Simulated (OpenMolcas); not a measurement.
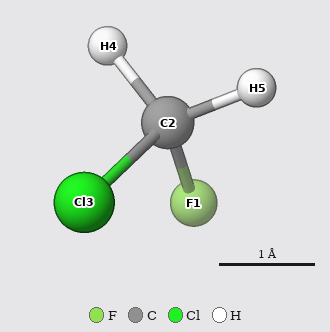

The input geometry (ball-and-stick view, seen at a tilt; atoms are numbered from 1 in the order of the input).

# Single-point calculation, with input and output: CH2ClF (part 1 of 2)

- system: CH2ClF, SMILES FCCl
- method: CASPT2/ANO-RCC-VTZP, DKH2 (OpenMolcas 26.06)

The geometry comes from this level: PBE0-D4/def2-TZVP.

The input:
```
* CH2ClF CASPT2

&gateway
  basisset
  F.ANO-RCC-VTZP....
  F1 -0.970450 0.560520 0.766500 angstrom
  End of Basis
  basisset
  C.ANO-RCC-VTZP....
  C2 0.083560 0.089320 0.058070 angstrom
  End of Basis
  basisset
  Cl.ANO-RCC-VTZP....
  Cl3 -0.422970 -1.232890 -0.998060 angstrom
  End of Basis
  basisset
  H.ANO-RCC-VTZP....
  H4 0.832130 -0.302600 0.745580 angstrom
  H5 0.477720 0.885670 -0.572080 angstrom
  End of Basis
  ricd

&seward
  relativistic=R02E00

&rasscf
  fileorb=$CurrDir/step2.RasOrb
  spin=1
  nactel=8 0 0
  inactive=13
  ras2=7
  orblisting=Nothing
  orbappear=Compact

&caspt2
  ipea=0
  shift=0.3
```

Run as:
```bash
export MOLCAS_MEM=1860
pymolcas step3.inp > step3.log
```

Log:
```
--- Start Module: gateway ---

                                              &GATEWAY

                       available to each process: 1.9 GB of memory, 1 thread

++    Symmetry information:
      ---------------------

                    Character Table for C1

                             E
                    a        1  x, y, xy, Rz, z, xz, Ry, yz, Rx, I
--

++    Basis set information:
      ----------------------

      Basis set label: F.ANO-RCC...4S3P2D1F.

      Electronic valence basis set:
      ------------------
      Associated Effective Charge   9.000000 au
      Associated Actual Charge      9.000000 au
      Nuclear Model: Point charge

      Shell  nPrim  nBasis  Cartesian Spherical Contaminant
         s      14       4        X
         p       9       3        X
         d       4       2                 X
         f       3       1                 X

      Basis set label: C.ANO-RCC...4S3P2D1F.

      Electronic valence basis set:
      ------------------
      Associated Effective Charge   6.000000 au
      Associated Actual Charge      6.000000 au
      Nuclear Model: Point charge

      Shell  nPrim  nBasis  Cartesian Spherical Contaminant
         s      14       4        X
         p       9       3        X
         d       4       2                 X
         f       3       1                 X

      Basis set label: CL.ANO-RCC...5S4P2D1F.

      Electronic valence basis set:
      ------------------
      Associated Effective Charge  17.000000 au
      Associated Actual Charge     17.000000 au
      Nuclear Model: Point charge

      Shell  nPrim  nBasis  Cartesian Spherical Contaminant
         s      17       5        X
         p      12       4        X
         d       5       2                 X
         f       4       1                 X

      Basis set label: H.ANO-RCC...3S2P1D.

      Electronic valence basis set:
      ------------------
      Associated Effective Charge   1.000000 au
      Associated Actual Charge      1.000000 au
      Nuclear Model: Point charge

      Shell  nPrim  nBasis  Cartesian Spherical Contaminant
         s       8       3        X
         p       4       2        X
         d       3       1                 X
--

++    Molecular structure info:
      -------------------------

                    ************************************************
                    **** Cartesian Coordinates / bohr, angstrom ****
                    ************************************************

     Center  Label                x              y              z                     x              y              z
        1      F1              -1.833885       1.059229       1.448475             -0.970450       0.560520       0.766500
        2      C2               0.157906       0.168790       0.109736              0.083560       0.089320       0.058070
        3      CL3             -0.799297      -2.329824      -1.886060             -0.422970      -1.232890      -0.998060
        4      H4               1.572498      -0.571831       1.408942              0.832130      -0.302600       0.745580
        5      H5               0.902760       1.673674      -1.081075              0.477720       0.885670      -0.572080

                    ***************************************
                    *    InterNuclear Distances / bohr    *
                    ***************************************

               1 F1            2 C2            3 CL3           4 H4            5 H5
    1 F1       0.000000
    2 C2       2.559752        0.000000
    3 CL3      4.865715        3.338041        0.000000
    4 H4       3.776952        2.058525        4.424137        0.000000
    5 H5       3.776955        2.058522        4.424138        3.419214        0.000000

                    *******************************************
                    *    InterNuclear Distances / angstrom    *
                    *******************************************

               1 F1            2 C2            3 CL3           4 H4            5 H5
    1 F1       0.000000
    2 C2       1.354563        0.000000
    3 CL3      2.574825        1.766415        0.000000
    4 H4       1.998677        1.089325        2.341153        0.000000
    5 H5       1.998678        1.089323        2.341153        1.809370        0.000000

                    **************************************
                    *    Valence Bond Angles / degree    *
                    **************************************
                          Atom centers                 Phi
                      1 F1       2 C2       4 H4       109.26
                      1 F1       2 C2       5 H5       109.26
                      4 H4       2 C2       5 H5       112.30
--

            Nuclear Potential Energy            101.66988917 au

--- Stop Module: gateway /rc=_RC_ALL_IS_WELL_ ---
--- Module gateway spent 1 second ---

--- Start Module: seward ---

                                              &SEWARD

                       available to each process: 1.9 GB of memory, 1 thread

               SEWARD will generate:
                  Multipole Moment integrals up to order  2
                  Kinetic Energy integrals
                  Nuclear Attraction integrals (point charge)
                  One-Electron Hamiltonian integrals
                  Velocity integrals
                  Relativistic Douglas-Kroll-Hess integrals:
                    - Parametrization         : EXP
                    - DKH order of Hamiltonian: 2
                    - DKH order of Properties : 0
                         - multipole moment operators
                         - electric potential operators
                         - contact operators
                  Orbital angular momentum around ( -0.8591  -0.8563  -0.5411 )
                  Velocity quadrupole around ( -0.8591  -0.8563  -0.5411 )
                  Atomic mean-field integrals
                  RI decomposed two-electron repulsion integrals stored Cholesky style
                   - acCD auxiliary basis
                   - CD Threshold:   1.00E-04

                   Integrals are discarded if absolute value <: 1.00E-14
                   Integral cutoff threshold is set to       <: 1.00E-16

            Nuclear Potential Energy            101.66988917 au

      Basis set specifications :
      Symmetry species         a
      Basis functions          122

--- Stop Module: seward /rc=_RC_ALL_IS_WELL_ ---
--- Module seward spent 5 seconds ---

--- Start Module: rasscf ---

                                              &RASSCF

                       available to each process: 1.9 GB of memory, 1 thread

      Header of the ONEINT file:
      --------------------------

      OrdInt status: non-squared

      Cartesian coordinates in angstrom:
      -----------------------------------------------------
      No.  Label        X            Y            Z
      -----------------------------------------------------
       1   F1        -0.97045000   0.56052000   0.76650000
       2   C2         0.08356000   0.08932000   0.05807000
       3   CL3       -0.42297000  -1.23289000  -0.99806000
       4   H4         0.83213000  -0.30260000   0.74558000
       5   H5         0.47772000   0.88567000  -0.57208000
      -----------------------------------------------------
      Nuclear repulsion energy =  101.66988917

++    Wave function specifications:
      -----------------------------

      Number of closed shell electrons          26
      Number of electrons in active shells       8
      Max number of holes in RAS1 space          0
      Max nr of electrons in RAS3 space          0
      Number of inactive orbitals               13
      Number of active orbitals                  7
      Number of secondary orbitals             102
      Spin quantum number                      0.0
      State symmetry                             1
--

++    Orbital specifications:
      -----------------------

      Symmetry species                           1
                                                 a
      Frozen orbitals                            0
      Inactive orbitals                         13
      Active orbitals                            7
      RAS1 orbitals                              0
      RAS2 orbitals                              7
      RAS3 orbitals                              0
      Secondary orbitals                       102
      Deleted orbitals                           0
      Number of basis functions                122
--

++    CI expansion specifications:
      ----------------------------

      Number of CSFs                           490
      Number of spin combinations              630
      Number of determinants                  1225
      Number of root(s) required                 1
      Root chosen for geometry opt.              1
      CI root used                               1

      highest root included in the CI            1
      max. size of the explicit Hamiltonian    200
--

++    Optimization specifications:
      ----------------------------

      RASSCF algorithm: LK RI/DF
      Maximum number of macro iterations       200
      Maximum number of SX iterations          100
      Threshold for RASSCF energy            1.000E-08
      Threshold for max MO rotation          1.000E-01
      Threshold for max BLB element          1.000E-04
      Level shift parameter                  5.000E-01
      Make Quasi-Newton update
--

      The MO-coefficients are taken from the file:
      step2.RasOrb
      Title: RASSCF average (pseudo-natural) orbitals

      Total molecular charge    0.00

      ************************************************************************************************************************
      *                                            Wave function control section                                             *
      ************************************************************************************************************************

                                         RASSCF iterations: Energy and convergence statistics
                                         ----------------------------------------------------
```

The OpenMolcas run behind this (5 atoms in its input) took 17 s on one thread of Arm Neoverse V1. The host was shared with other jobs, which can slow a run.
